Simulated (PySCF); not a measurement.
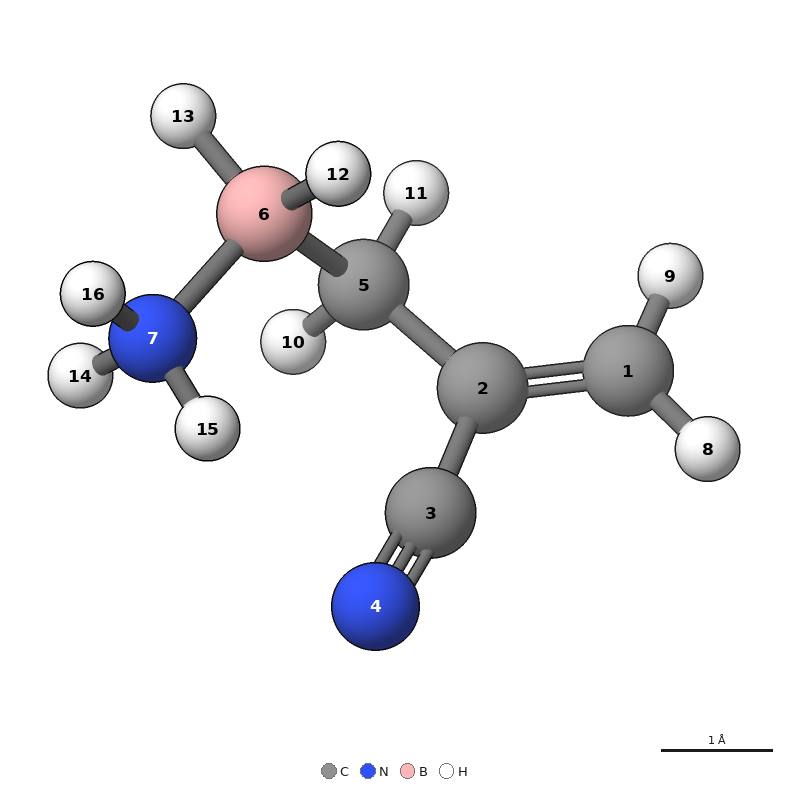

The view is orthographic, and the bar gives the scale. The geometry was computed by an optimisation with PBE0-D3(BJ)/def2-SVP. No frequency run is at hand to confirm it as a minimum.

Give an XYZ file in the frame of the picture: x to the right, y up, z towards the viewer, origin at the mean of the atomic positions.

```xyz
16
C4H9BN2
C    2.48  -0.32  -0.63
C    1.16  -0.48  -0.46
C    0.68  -1.61   0.28
N    0.18  -2.46   0.90
C    0.07   0.46  -0.92
B   -0.83   1.10   0.28
N   -1.84  -0.03   0.89
H    3.20  -1.03  -0.23
H    2.86   0.54  -1.19
H   -0.57  -0.06  -1.65
H    0.55   1.29  -1.46
H   -0.16   1.47   1.24
H   -1.56   1.99  -0.14
H   -2.50  -0.37   0.18
H   -1.34  -0.85   1.25
H   -2.39   0.38   1.65
```

The PBE0-D3(BJ)/def2-SVP geometry optimisation behind this (16 atoms in its input) took 38 s on one thread of AMD EPYC 9R45, with a peak memory of 0.68 GiB. The host was shared with other jobs, which can slow a run.
